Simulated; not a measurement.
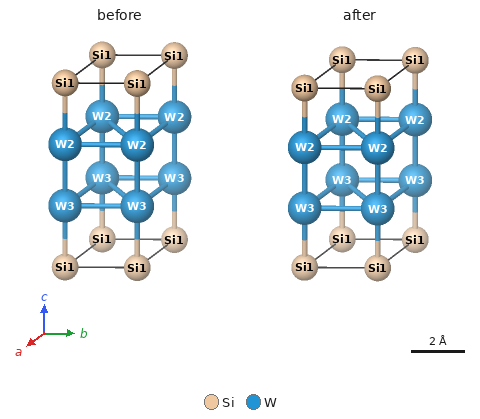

The structure of a crystal of SiW2 (a generated structure, set up in P6/mmm) before (left) and after (right) a relaxation, at one scale.

Style: ball-and-stick. Shown: the cell of the calculation, from a free direction.

These are results of DFT PBE, scalar-relativistic, plane waves, PAW, not measurements. Settings: plane-wave cutoff 420 eV; k-point mesh 18 × 18 × 6; occupations gaussian; smearing width 0.1 eV; no spin polarisation; cell and atoms relaxed; force threshold 0.01 eV/Å; at most 80 steps.

Describe what moved and what it gained.

Answer. The largest moves relative to the cell, 0.023 Å, are those of W2 and W3. W3 goes along −c. Si stays in place. The drawn cell changes as follows: a = b 2.747 → 2.779 Å (+1.2 %), c 7.857 → 7.651 Å (−2.6 %); the volume changes by −0.3 %. Near-neighbour distances that change, for instance: Si1–W2 2.620 → 2.528 Å, W2–W2 2.747 → 2.779 Å, W2–W3 2.616 → 2.595 Å. The space group stays P6/mmm (No. 191). The energy falls by 40.1 meV per cell of the calculation in 3 accepted moves (5 points after the start). Largest force component: 0.24 eV/Å at the start, 0.00074 eV/Å at the end. Pressure: 0.06 GPa at the start and −0.01 GPa at the end. The line search rejected the trial step at point 2 of the run, counted from 0. The SCF was repeated once at an unchanged geometry on a basis and grid sized afresh for the cell, which shifted the energy by less than 0.05 meV per cell of the calculation at most. Cost: 24 s on 1 thread of Intel(R) Xeon(R) 6975P-C (Granite Rapids), with other jobs on the host, peak memory 0.48 GiB.
